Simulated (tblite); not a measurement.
# Run report: C₂HAlF (charge +1), frequency calculation

C₂HAlF, charge +1, computed with GFN2-xTB harmonic vibrations, gas phase (tblite 0.8.0).

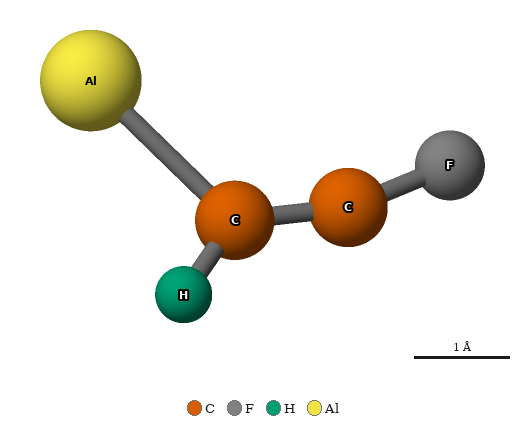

Figure 1. The structure as given in the input (ball-and-stick view, seen at a tilt). Sticks mark near contacts.

The input
```
{"job": {"kind": "ir", "xc": "GFN2-xTB", "basis": "xTB"}, "charge": 1, "multiplicity": 1}
C     -0.538725     0.306691    -0.089133
C      0.556272    -0.190271    -0.393032
F      1.746705    -0.342031    -0.724705
H     -1.494699    -0.129855     0.175176
Al    -0.875831     2.441081     0.013495
```

The first line tells a small driver script what to run in tblite; the rest is the geometry in Å.

Run on 1 CPU thread, shared host.

Run as:
```bash
OMP_NUM_THREADS=1 python <driver script> task.json out
```

The program's output
```
mode    cm-1     km/mol
  1     113.1      2.00
  2     354.4     22.55
  3     395.5     20.39
  4     413.9      1.79
  5     578.9     61.32
  6     797.2     62.00
  7    1118.1    138.10
  8    2137.8    517.70
  9    2978.7    267.95
ZPE 53.161  H(298)-E 68.198  G(298)-E -19.937 kJ/mol  S 295.60 J/(mol K)
```

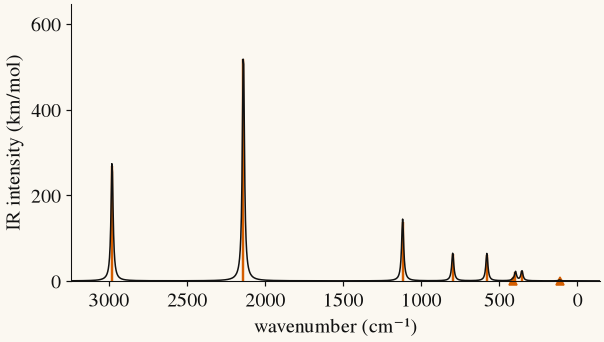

Figure 2. Harmonic infrared spectrum, unscaled: sticks (degenerate modes added up, dark ones marked on the axis) with a Lorentzian envelope of 16 cm⁻¹ full width, scaled to the tallest stick. 9 modes from 113 to 2979 cm⁻¹, none imaginary. The strongest line is at 2138 cm⁻¹ (518 km/mol). All modes, in cm⁻¹ (km/mol): 113 (2.0), 354 (23), 396 (20), 414 (1.8), 579 (61), 797 (62), 1118 (138), 2138 (518), 2979 (268).

Summary

- outcome: converged
- total energy: −271.6889 eV
- zero-point energy: 12.7060 kcal/mol
- peak memory: 0.3 GiB

Run time: the GFN2-xTB harmonic vibrations run behind this (5 atoms in its input) took 0.1 s (wall time) on one thread of Arm Neoverse V1. The machine was shared, so the time is rough.
